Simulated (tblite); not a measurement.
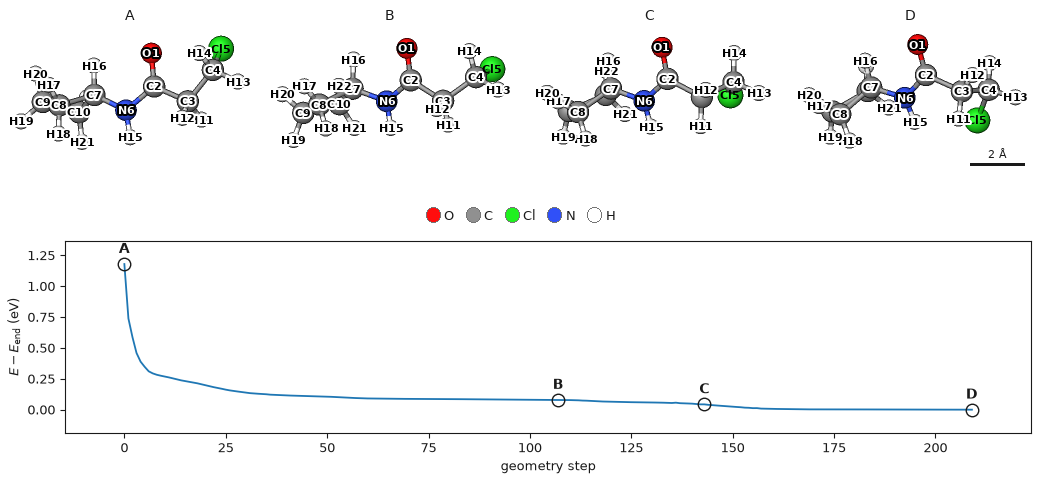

Frames of a relaxation of C7H12ClNO, marked on the history of the run. Style: ball-and-stick. Shown at a tilt.

Level of theory: GFN2-xTB geometry optimisation, gas phase in tblite. 

### Describe the path.

Cl5 moves most after the best rigid fit: 2.91 Å. Largest moves by element: Cl 2.91 Å, H 2.18 Å, O 1.29 Å, C 1.19 Å, N 0.61 Å. Some distances before and after: C2–N6 1.426 → 1.347 Å, O1–C2 1.260 → 1.212 Å, C3–H11 1.132 → 1.091 Å, C7–C10 1.502 → 1.541 Å. Bond angles that change, for instance: N6–C7–H16 116.7° → 106.8°, H17–C8–H18 117.9° → 108.9°, C7–N6–H15 125.4° → 116.7°. Groups turn about C2–C3 by about 100°, C7–C10 by about 20°. The energy falls by 1.179 eV in 209 geometry steps. Cost: 3.4 s on 1 thread of Arm Neoverse N1, with other jobs on the host. From step 0 to 107: Cl and H atoms move most (0.92 Å), energy −1.101 eV. From step 107 to 143: Cl5 moves most (1.44 Å), energy −0.036 eV. From step 143 to 209: Cl5 moves most (0.96 Å), energy −0.043 eV.

```csv
step,"E − E(0), eV"
0,0.0000
1,-0.4409
2,-0.5922
3,-0.7206
4,-0.7904
5,-0.8320
6,-0.8688
7,-0.8856
8,-0.8968
9,-0.9046
10,-0.9112
20,-0.9824
31,-1.0457
41,-1.0652
52,-1.0771
62,-1.0897
73,-1.0924
83,-1.0946
94,-1.0975
104,-1.0997
115,-1.1085
125,-1.1189
136,-1.1228
146,-1.1446
157,-1.1707
167,-1.1766
178,-1.1775
188,-1.1779
199,-1.1787
209,-1.1795
```
